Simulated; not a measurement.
# Os(0001) + 3 layers Al(111) / 4.0 Å vacuum / Os(0001): current against voltage

Aim: the current through Os(0001) + 3 layers Al(111) / 4.0 Å vacuum / Os(0001) against voltage, with the density solved under bias.

Calculated with an electronic-structure code; plane-wave DFT, PBE, PAW files; density and current solved under bias between two reservoirs (Landauer), atoms on ideal sites; PAW set soft_1, in the first sound run; inputs show where later runs differ.

**1. The structure**

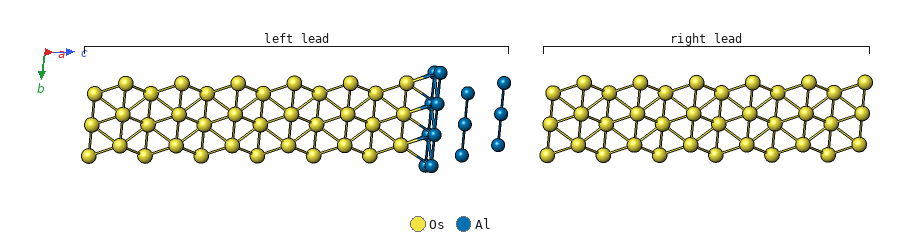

The cell as given, from the side, with the c axis across the page (osmium yellow, aluminium blue). 1×3×1 cells are drawn. Some periodic images of atoms are drawn too.

The cell holds 27 atoms: 24 Os and 3 Al. Cell: a = 2.734 Å, b = 2.734 Å, c = 73.000 Å, α = 90.0°, β = 90.0°, γ = 120.0°. It derives from Os and Al. Regions: left lead, 15 atoms (12 Os and 3 Al); right lead, 12 atoms (12 Os). Vacuum lies along c.

**2. Current against voltage**

The density is solved on a 8×8 mesh with one point along the slab's normal, since vacuum closes the cell; the transmission takes a finer 18×18 mesh, because tunnelling weighs small parts of the zone. The current is taken at 300 K, and the energy step of 0.036 eV resolves that Fermi function; the density is filled with the wider smearing of 0.1 eV, which the coarser mesh needs. The outer part of each lead acts as a reservoir. Both signs of the bias are run because the two electrodes differ.

The input, input.yaml:

```yaml
crystal:
  lattice:
    - [2.7341, 0.0, 0.0]
    - [-1.36705, 2.3678000565, 0.0]
    - [0.0, 0.0, 73.0003467289]
  atoms:
    - { symbol: Os, position: [0.3333333333, 0.6666666667, 0.0958899555] }
    - { symbol: Os, position: [0.6666666667, 0.3333333333, 0.1254768013] }
    - { symbol: Os, position: [0.3333333333, 0.6666666667, 0.1550636471] }
    - { symbol: Os, position: [0.6666666667, 0.3333333333, 0.1846504928] }
    - { symbol: Os, position: [0.3333333333, 0.6666666667, 0.2142373386] }
    - { symbol: Os, position: [0.6666666667, 0.3333333333, 0.2438241844] }
    - { symbol: Os, position: [0.3333333333, 0.6666666667, 0.2734110301] }
    - { symbol: Os, position: [0.6666666667, 0.3333333333, 0.3029978759] }
    - { symbol: Os, position: [0.3333333333, 0.6666666667, 0.3325847217] }
    - { symbol: Os, position: [0.6666666667, 0.3333333333, 0.3621715675] }
    - { symbol: Os, position: [0.3333333333, 0.6666666667, 0.3917584132] }
    - { symbol: Os, position: [0.6666666667, 0.3333333333, 0.421345259] }
    - { symbol: Al, position: [0.0, 0.0, 0.4536830417] }
    - { symbol: Al, position: [0.3333333333, 0.6666666667, 0.4887717612] }
    - { symbol: Al, position: [0.6666666667, 0.3333333333, 0.5238604807] }
    - { symbol: Os, position: [0.3333333333, 0.6666666667, 0.578654741] }
    - { symbol: Os, position: [0.6666666667, 0.3333333333, 0.6082415868] }
    - { symbol: Os, position: [0.3333333333, 0.6666666667, 0.6378284325] }
    - { symbol: Os, position: [0.6666666667, 0.3333333333, 0.6674152783] }
    - { symbol: Os, position: [0.3333333333, 0.6666666667, 0.6970021241] }
    - { symbol: Os, position: [0.6666666667, 0.3333333333, 0.7265889699] }
    - { symbol: Os, position: [0.3333333333, 0.6666666667, 0.7561758156] }
    - { symbol: Os, position: [0.6666666667, 0.3333333333, 0.7857626614] }
    - { symbol: Os, position: [0.3333333333, 0.6666666667, 0.8153495072] }
    - { symbol: Os, position: [0.6666666667, 0.3333333333, 0.8449363529] }
    - { symbol: Os, position: [0.3333333333, 0.6666666667, 0.8745231987] }
    - { symbol: Os, position: [0.6666666667, 0.3333333333, 0.9041100445] }
kpoints:
  mp_grid: { grid: [8, 8, 1] }
hamiltonian:
  xc: pbe
  pseudopotentials: { kind: paw, paw: { folder: soft_1 } }
scf:
  occupations: { method: fermi_dirac, width: 0.1 }
  max_iter: 80
output:
  current_voltage:
    leads: [[5, 7], [20, 22]]
    bias: [0.5, -0.5, 1.0, -1.0]
    kmesh: [18, 18]
    de: 0.036
    electrode_ends: [14, 15]
  write_potential: true
  write_density: true
  volumetric_format: npy
  elf: true
```

On the command line:

```
> dft run input.yaml --threads 4 --pin off --max-ram 15360MiB --backend cpu --events-out ev --progress --plain --runs-dir out
```

Numbers of over 12 decimals in the logs are rounded to 6 here.

What it wrote:

```text
Engine: dft, aarch64-unknown-linux-gnu
Pseudopotentials: kind: paw
Pseudopotential: Os, paw, valence charge 16, recommended cutoff 420 eV (normal), soft_1/Os.paw
Pseudopotential: Al, paw, valence charge 3, recommended cutoff 420 eV (normal), soft_1/Al.paw
Functional definition: PBE
  parameter kappa = 0.804
  parameter beta = 0.066725
  exchange = pbe_x(kappa = kappa, mu = beta*pi^2/3)
  correlation = pbe_c(beta = beta)
Crystal: 27 atoms, lattice volume = 472.590 Å³
Basis set: ecut = 420 eV, 9285 PW (Γ)
Bands: 236, of which v1, the nominal top of the filled ones, is band 197 counted from 1 (196 counted from 0)
Symmetry: 6 space group operations
Space group: P3m1 (ITA 156), of the structure as read, at distance tolerance 7.8e-5 Å
k-points: 10 of 64 (time reversal used)
Non-local potential: Os, projectors of the file, l = 0: 3, l = 1: 2, l = 2: 2, l = 3: 1
Non-local potential: Al, projectors of the file, l = 0: 2, l = 1: 2, l = 2: 1
PAW form: soft (Blöchl's): semilocal exchange-correlation on the pseudo side does not see the compensation charge
PAW one-centre angular grid: Os, 590 points (default); XC on 64 Gauss nodes
PAW one-centre angular grid: Al, 110 points (default); XC on 64 Gauss nodes
Initial wavefunctions: pseudopotential atomic-orbital guess
Functional: x = pbe(κ = 0.804, μ = 0.219515), c = pbe(β = 0.066725)
SCF iter   1: F=—  HF=-274875.587140 eV  |F-HF|=—  |Δ(HF+E_count)|=         —  Δρ=5.21e-2  dr2=5.31e1  ethr=3.10e-3  ⟨swp⟩=7.2  Hψ=9267  notcnv=0  defer=2
preconditioner: auto → LDOS  [metal: Δε(μ)=0.036 eV  Ē_g=6.100 eV  σ=0.100 eV  W_gap=0.09  n_scr=60 (ndim 8)  ℏωp=24.2 eV  f_vac=0.153  D(μ)=13.74/eV (n_scr^D=52)  β→1.0]
SCF iter   2: F=—  HF=-274874.316898 eV  |F-HF|=—  |Δ(HF+E_count)|=    1.27e0  Δρ=3.95e-2  dr2=1.22e1  ethr=3.10e-3  ⟨swp⟩=3.0  Hψ=5368  notcnv=0  defer=16
SCF iter   3: F=—  HF=-274871.321629 eV  |F-HF|=—  |Δ(HF+E_count)|=    3.00e0  Δρ=8.32e-3  dr2=1.19e0  ethr=3.09e-3  ⟨swp⟩=3.0  Hψ=5078  notcnv=0  defer=16
SCF iter   4: F=—  HF=-274871.140183 eV  |F-HF|=—  |Δ(HF+E_count)|=   1.81e-1  Δρ=2.75e-3  dr2=9.26e-2  ethr=3.03e-4  ⟨swp⟩=2.8  Hψ=4704  notcnv=0  defer=19
SCF iter   5: F=—  HF=-274871.119407 eV  |F-HF|=—  |Δ(HF+E_count)|=   2.08e-2  Δρ=6.67e-4  dr2=9.24e-3  ethr=2.36e-5  ⟨swp⟩=2.9  Hψ=4035  notcnv=0  defer=19
SCF iter   6: F=—  HF=-274871.119742 eV  |F-HF|=—  |Δ(HF+E_count)|=   3.35e-4  Δρ=2.93e-4  dr2=1.80e-3  ethr=2.35e-6  ⟨swp⟩=2.2  Hψ=3782  notcnv=0  defer=19
SCF iter   7: F=—  HF=-274871.119876 eV  |F-HF|=—  |Δ(HF+E_count)|=   1.34e-4  Δρ=1.32e-4  dr2=4.46e-4  ethr=4.57e-7  ⟨swp⟩=2.2  Hψ=3405  notcnv=0  defer=19
SCF iter   8: F=—  HF=-274871.119826 eV  |F-HF|=—  |Δ(HF+E_count)|=   5.07e-5  Δρ=4.71e-5  dr2=7.27e-5  ethr=1.13e-7  ⟨swp⟩=2.6  Hψ=3831  notcnv=0  defer=19
SCF iter   9: F=—  HF=-274871.119639 eV  |F-HF|=—  |Δ(HF+E_count)|=   1.87e-4  Δρ=2.81e-5  dr2=1.52e-5  ethr=1.85e-8  ⟨swp⟩=2.8  Hψ=3682  notcnv=0  defer=19
SCF iter  10: F=—  HF=-274871.119638 eV  |F-HF|=—  |Δ(HF+E_count)|=   1.11e-6  Δρ=9.15e-6  dr2=1.77e-6  ethr=3.88e-9  ⟨swp⟩=2.9  Hψ=4289  notcnv=0  defer=19
SCF iter  11: F=—  HF=-274871.119638 eV  |F-HF|=—  |Δ(HF+E_count)|=   3.61e-9  Δρ=3.42e-6  dr2=1.95e-7  ethr=4.51e-10  ⟨swp⟩=2.3  Hψ=3463  notcnv=0  defer=19
SCF iter  12: F=-274871.119638 eV  HF=-274871.119638 eV  |F-HF|=2.27e-9  |Δ(HF+E_count)|=   2.16e-8  Δρ=1.58e-6  dr2=2.75e-8  ethr=2.54e-11  ⟨swp⟩=9.2  Hψ=6295  notcnv=0
SCF 1 converged in 12 iterations: F = -274871.119638 eV  dr2 = 2.75e-8
  greatest PAW one-centre occupation: 1.000 electrons in one spin orbital (limit 2), on the Os atom at site 9 (counted from 0), in its partial waves of l = 0
bias +0 V, iteration  1: dr2 2.29e-1 eV, mean Fermi level 18.3102 eV
bias +0 V, iteration  2: dr2 1.30e-2 eV, mean Fermi level 18.3119 eV
bias +0 V, iteration  3: dr2 1.19e-3 eV, mean Fermi level 18.3125 eV
bias +0 V, iteration  4: dr2 1.07e-4 eV, mean Fermi level 18.3127 eV
bias +0 V, iteration  5: dr2 6.54e-6 eV, mean Fermi level 18.3128 eV
bias +0 V, iteration  6: dr2 4.69e-7 eV, mean Fermi level 18.3128 eV
bias +0 V, iteration  7: dr2 5.35e-8 eV, mean Fermi level 18.3128 eV
bias +0.5 V, iteration  1: dr2 3.43e2 eV, mean Fermi level 18.3292 eV
bias +0.5 V, iteration  2: dr2 5.63e1 eV, mean Fermi level 18.3107 eV
bias +0.5 V, iteration  3: dr2 3.46e-1 eV, mean Fermi level 18.3004 eV
bias +0.5 V, iteration  4: dr2 1.52e-2 eV, mean Fermi level 18.2994 eV
bias +0.5 V, iteration  5: dr2 3.30e-3 eV, mean Fermi level 18.2991 eV
bias +0.5 V, iteration  6: dr2 3.96e-4 eV, mean Fermi level 18.2990 eV
bias +0.5 V, iteration  7: dr2 1.01e-4 eV, mean Fermi level 18.2990 eV
bias +0.5 V, iteration  8: dr2 5.82e-6 eV, mean Fermi level 18.2989 eV
bias +0.5 V, iteration  9: dr2 1.85e-7 eV, mean Fermi level 18.2989 eV
bias +0.5 V, iteration 10: dr2 1.74e-7 eV, mean Fermi level 18.2989 eV
bias +0.5 V, iteration 11: dr2 8.89e-9 eV, mean Fermi level 18.2989 eV
bias -0.5 V, iteration  1: dr2 3.27e-1 eV, mean Fermi level 18.3350 eV
bias -0.5 V, iteration  2: dr2 4.38e-2 eV, mean Fermi level 18.3337 eV
bias -0.5 V, iteration  3: dr2 1.74e-3 eV, mean Fermi level 18.3338 eV
bias -0.5 V, iteration  4: dr2 1.06e-4 eV, mean Fermi level 18.3338 eV
bias -0.5 V, iteration  5: dr2 1.26e-5 eV, mean Fermi level 18.3335 eV
bias -0.5 V, iteration  6: dr2 1.30e-6 eV, mean Fermi level 18.3336 eV
bias -0.5 V, iteration  7: dr2 1.64e-7 eV, mean Fermi level 18.3336 eV
bias -0.5 V, iteration  8: dr2 8.20e-9 eV, mean Fermi level 18.3336 eV
bias +1 V, iteration  1: dr2 3.31e0 eV, mean Fermi level 18.2914 eV
bias +1 V, iteration  2: dr2 3.66e-1 eV, mean Fermi level 18.2925 eV
bias +1 V, iteration  3: dr2 1.42e-1 eV, mean Fermi level 18.2943 eV
bias +1 V, iteration  4: dr2 1.30e-2 eV, mean Fermi level 18.2948 eV
bias +1 V, iteration  5: dr2 1.92e-3 eV, mean Fermi level 18.2953 eV
bias +1 V, iteration  6: dr2 5.74e-4 eV, mean Fermi level 18.2949 eV
bias +1 V, iteration  7: dr2 1.57e-4 eV, mean Fermi level 18.2947 eV
bias +1 V, iteration  8: dr2 3.62e-5 eV, mean Fermi level 18.2948 eV
bias +1 V, iteration  9: dr2 2.97e-6 eV, mean Fermi level 18.2949 eV
bias +1 V, iteration 10: dr2 8.23e-7 eV, mean Fermi level 18.2949 eV
bias +1 V, iteration 11: dr2 1.25e-7 eV, mean Fermi level 18.2949 eV
bias +1 V, iteration 12: dr2 2.29e-8 eV, mean Fermi level 18.2949 eV
bias -1 V, iteration  1: dr2 8.14e0 eV, mean Fermi level 18.3638 eV
bias -1 V, iteration  2: dr2 5.44e-1 eV, mean Fermi level 18.3601 eV
bias -1 V, iteration  3: dr2 1.23e-1 eV, mean Fermi level 18.3613 eV
bias -1 V, iteration  4: dr2 5.88e-3 eV, mean Fermi level 18.3617 eV
bias -1 V, iteration  5: dr2 9.41e-4 eV, mean Fermi level 18.3611 eV
bias -1 V, iteration  6: dr2 6.79e-4 eV, mean Fermi level 18.3599 eV
bias -1 V, iteration  7: dr2 4.06e-5 eV, mean Fermi level 18.3603 eV
bias -1 V, iteration  8: dr2 6.77e-6 eV, mean Fermi level 18.3606 eV
bias -1 V, iteration  9: dr2 6.81e-7 eV, mean Fermi level 18.3606 eV
bias -1 V, iteration 10: dr2 1.30e-7 eV, mean Fermi level 18.3605 eV
bias -1 V, iteration 11: dr2 1.34e-8 eV, mean Fermi level 18.3606 eV
transmission: 200 of 1998 steps passed
transmission: 400 of 1998 steps passed
[...]
transmission: 1998 of 1998 steps passed
WARN: The output density's exchange-correlation potential varies sharply where the density is thin. Do not read a vacuum level from v_tot or v_xc, or from such a field of the output density. On a cell that repeats whose density bears no net charge and no dipole along the vacuum's axis use v_es (v_loc + v_h of the components); under efield.dipole_correction with no amplitude use v_es + v_field, which holds any externa [...]
SCF converged after 12 iterations
Free energy (F): -274871.119638 eV
Harris-Foulkes:  -274871.119638 eV  (|F-HF|=2.27e-9)
Internal energy: -274870.581609 eV  (E = F + TS)
E sigma→0 (E₀):  -274870.850624 eV
Entropy (-TS):   -0.538028 eV (-19.927 meV/atom)
Fermi energy:    18.302953 eV
--- Per-component energies (eV) ---
  E_band       = -4348.292921
  E_kinetic    = 11869.690540
  E_local      = -552601.660822  (includes V_loc(G=0)·N_el)
  E_nonlocal   = 4738.988903
  E_hartree    = 271820.820905
  E_xc         = -5723.364688
  E_vxc        = -5993.709930  (∫ρ·V_xc dr)
  E_paw        = -218539.953746  (= ΣΔE_a)
  E_vpaw       = -6003.264706  (= ΣTr[D̂ρ^β])
  E_aug_tail   = 0.010542  (compensation charges beyond the density's cutoff)
  E_ewald      = 213564.886755
  E_smearing   = -0.538028  (= −TS)
  E_closure    = 0.000000  (closes the sum)
  Σ components = -274871.119638   (vs F -274871.119638, Δ=0.00e0)
--- Band table (eV; the first three rows and the last of 10) ---
  k-point 0: bands = [... 193 lower, 16.9241, 16.9241, 17.0604, 17.2252, 17.2252, 17.2421, 17.2421, 17.3807, ... 35 higher]
  k-point 1: bands = [... 193 lower, 16.6446, 16.7044, 16.7417, 16.7858, 16.9400, 16.9411, 17.0634, 17.0642, ... 35 higher]
  k-point 2: bands = [... 193 lower, 17.5152, 17.5275, 17.6105, 17.6270, 17.7860, 17.8162, 17.8660, 17.8780, ... 35 higher]
  k-point 9: bands = [... 193 lower, 19.0405, 19.2131, 19.2799, 19.2852, 19.5059, 19.6596, 19.6655, 19.6812, ... 35 higher]
--- Current–voltage curve ---
  leads      : [5, 7] from 7.00 to 30.76 and [20, 22] from 42.24 to 66.00 Å, reservoirs outside 22.12 and 50.88
  electrodes : end at 38.24 and 42.24 Å
  density    : 267 bands, filled at a thermal energy of 1.000e-1 eV; current at 300 K
  bias (V)   current (A)   every other point   every other energy   edges, levels   drop (V)   electrons moved   misfit (meV)   iterations
        +0      0.0000e0            0.0000e0             0.0000e0        0.0000e0     +0.000            0.00e0           66.4   7
      +0.5     8.5443e-6           8.3271e-6            8.5518e-6       1.0436e-8     +0.411           6.31e-3           73.3   11
      -0.5    -7.2454e-6          -7.5824e-6           -7.2500e-6       1.9498e-9     -0.406          -5.01e-3           82.6   8
        +1     1.4595e-5           1.5048e-5            1.4592e-5       8.5663e-8     +0.842           1.03e-2          114.0   12
        -1    -1.3872e-5          -1.3476e-5           -1.3901e-5       3.4143e-8     -0.795          -5.49e-3          145.0   11
  At 0 V the conductance is 1.7773e-5 S, 2.7454e14 S/m².
```

Run time: 18 min. Hardware: 4 threads of Arm Neoverse V1, shared host; peak memory 3.4 GiB.

In the SCF lines HF is the Harris–Foulkes energy and dr2 the Hartree energy of the density residual, in eV; the loop may stop once dr2 is under the threshold and the program's other checks hold. Hψ counts applications of the Hamiltonian.

This step gave:

| Quantity | Value |
| --- | --- |
| free energy | -274871.1196 eV |
| energy at zero smearing | -274870.8506 eV |
| Fermi energy | 18.30 eV |
| conductance at 0 V | 2.75e14 S/m² |
| conductance at 0 V per cell | 0.2294 G₀ |
| current at 0.5 V | 8.54e-6 A |
| voltage drop at 0.5 V | 0.4114 V |
| current at -0.5 V | -7.25e-6 A |
| voltage drop at -0.5 V | -0.4055 V |
| current at 1 V | 1.46e-5 A |
| voltage drop at 1 V | 0.8424 V |
| current at -1 V | -1.39e-5 A |
| voltage drop at -1 V | -0.7946 V |
| cell area | 6.474 Å² |
| I/V at the lowest positive bias, per cell | 0.2206 G₀ |

Cell area 6.474 Å². Table of current through one cell, I by bias:

```csv
bias (V),"current through one cell, I (μA)"
-1.000,-13.9
-0.500,-7.25
0.000,0
0.500,8.54
1.000,14.6
```

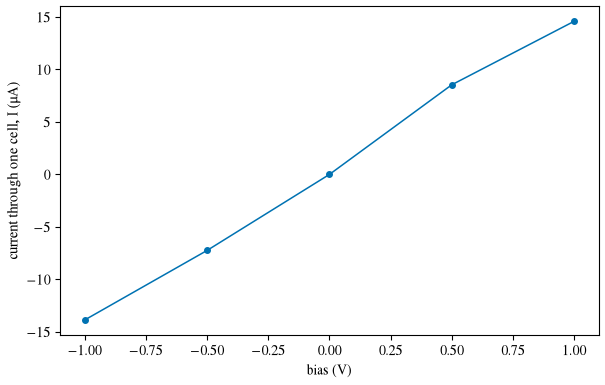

Current through one cell, I against bias.

Curves for up to five of the biases; the window between the two Fermi levels is ±V/2. Transmission per spin, zone mean against energy, zero at the mean Fermi level; read off at these points:

| energy (eV) | 0 V | 0.5 V | -0.5 V | 1 V | -1 V |
| --- | --- | --- | --- | --- | --- |
| -0.60 | - | - | - | 0.108 | 0.146 |
| -0.40 | - | 0.143 | 0.209 | 0.136 | 0.197 |
| -0.32 | - | 0.166 | 0.239 | 0.150 | 0.205 |
| -0.20 | 0.207 | 0.182 | 0.195 | 0.156 | 0.211 |
| -0.04 | 0.240 | 0.260 | 0.193 | 0.213 | 0.158 |
| 0.00 | 0.228 | 0.265 | 0.178 | 0.232 | 0.146 |
| 0.11 | 0.225 | 0.217 | 0.168 | 0.306 | 0.189 |
| 0.20 | 0.194 | 0.212 | 0.195 | 0.222 | 0.221 |
| 0.25 | 0.206 | 0.203 | 0.195 | 0.198 | 0.141 |
| 0.32 | - | 0.196 | 0.249 | 0.186 | 0.171 |
| 0.40 | - | 0.208 | 0.176 | 0.176 | 0.143 |
| 0.60 | - | - | - | 0.199 | 0.112 |

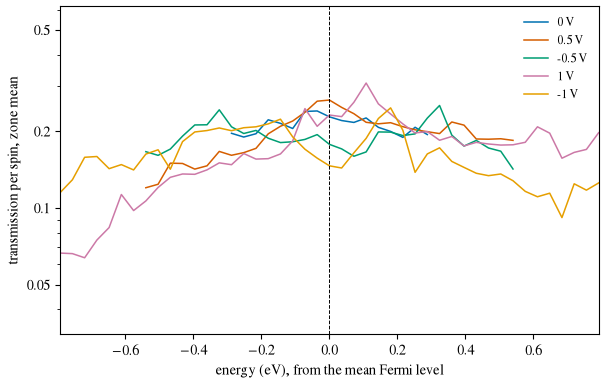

Transmission per spin, zone mean against energy.

Open channels of the leads at 0 V, zone mean against energy, zero at the Fermi level:

```
energy (eV)  channels left  channels right
     -0.288           1.23            1.23
     -0.252           1.23            1.23
     -0.216           1.23            1.23
     -0.180           1.23            1.23
     -0.144           1.23            1.23
     -0.108           1.21            1.21
     -0.072           1.21            1.19
     -0.036           1.28            1.28
      0.000           1.19            1.19
      0.036           1.23            1.23
      0.072           1.23            1.23
      0.108           1.26            1.23
      0.144           1.21            1.21
      0.180           1.21            1.21
      0.216           1.21            1.21
      0.252           1.21            1.21
      0.288           1.21            1.21
```

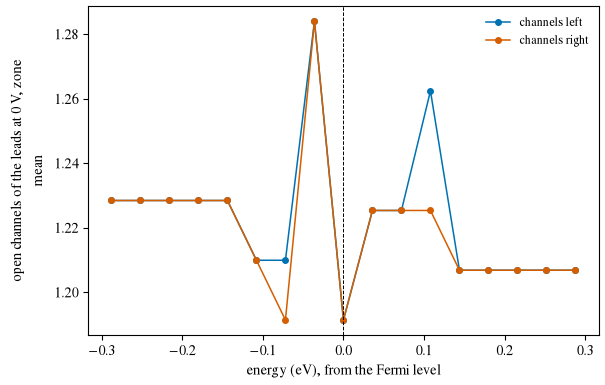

Open channels of the leads at 0 V, zone mean against energy.

The Hartree potential energy less that at 0 V, planar mean (0.5 V) oscillates, so the rows of the table below give means over windows of 10 Å about each position, cut where the curve ends. Its maxima inside the range that stand out by 2 % of the span (Å: eV): 6.1: 0.238, 23.8: 0.188, 30.4: 0.181, 36.3: 0.184, 38.5: 0.163, 44.3: -0.200. Its minima: 22.2: 0.174, 26.6: 0.166, 33.4: 0.140, 37.7: 0.147, 42.4: -0.220, 66.7: -0.266.

The Hartree potential energy less that at 0 V, planar mean by z; means over each step:

```csv
z (Å),0.5 V (eV),-0.5 V (eV),1 V (eV),-1 V (eV)
0,0.105,-0.100,0.220,-0.193
10,0.231,-0.224,0.473,-0.444
20,0.194,-0.197,0.406,-0.396
30,0.165,-0.169,0.299,-0.309
40,-0.0191,0.0172,-0.0560,0.0124
50,-0.225,0.213,-0.447,0.399
60,-0.253,0.259,-0.501,0.527
70,-0.185,0.192,-0.361,0.390
```

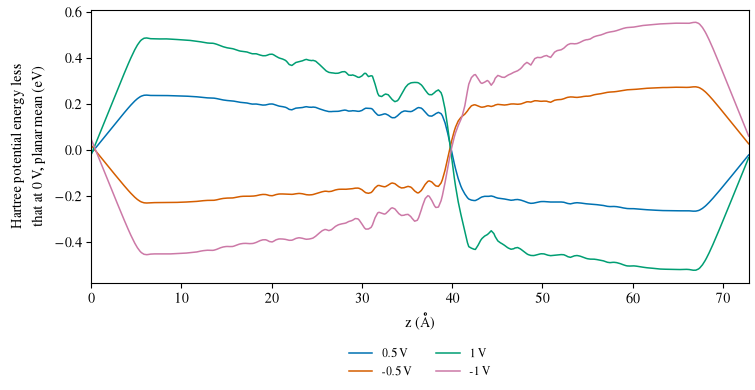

Hartree potential energy less that at 0 V, planar mean, plotted against z.

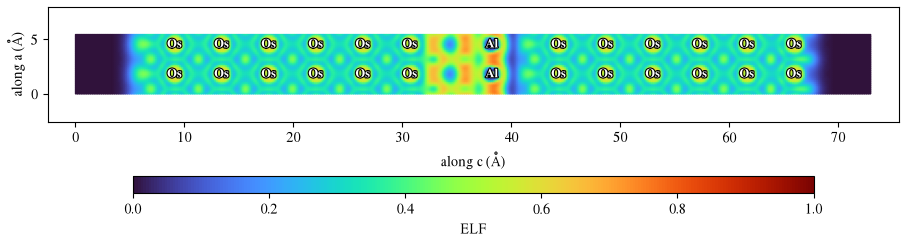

ELF in the ca plane at fractional y = 0.333, with atoms of Os and Al within 0.2 Å of it. It is the smooth field of the valence electrons, not physical close to the nuclei.

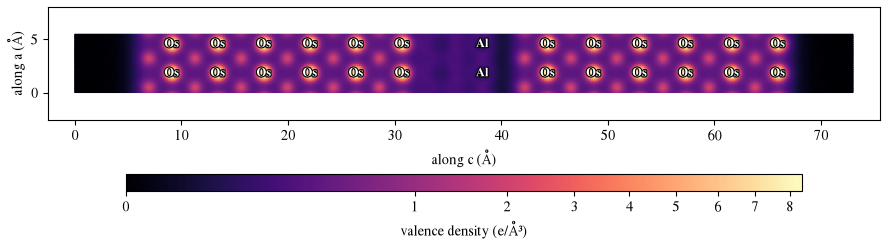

Valence density in the ca plane at fractional y = 0.333, with atoms of Os and Al within 0.2 Å of it. It is the smooth field of the valence electrons, not physical close to the nuclei. The colour scale is stretched toward low values.

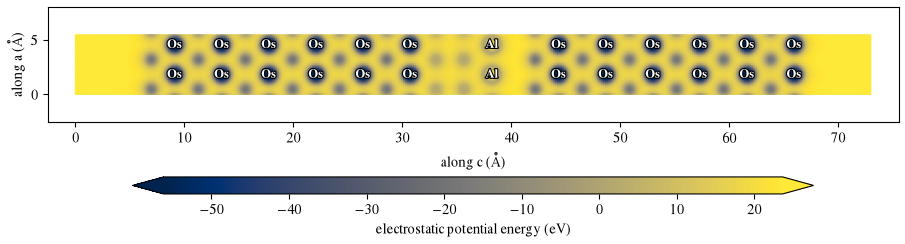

Electrostatic potential energy in the ca plane at fractional y = 0.333, with atoms of Os and Al within 0.2 Å of it. With pseudopotentials it is smooth inside the atoms' cores, unlike the true potential.

The biased cycles converged, and the potential of a lead differs from one period to the next by at most 145 meV, more than the few hundredths of an eV wanted.

By hand: at 1 V the transmission averages 0.191 per spin between −V/2 and V/2, so I ≈ G0 T V = 7.748×10⁻⁵ S × 0.191 × 1 V = 1.5e-5 A, against 1.5e-5 A from the program's sum.

(Continued in part 2 of 2.)

[Logs are printed without paths, hosts, clocks, repeated set-up lines and the standing remarks that a program may print on its own settings, such as how far it seeks lower states.]

[Hosts, paths, dates, database ids (printed as entryN), source tags and the programs' standing remarks are cut or masked in the printed files.]
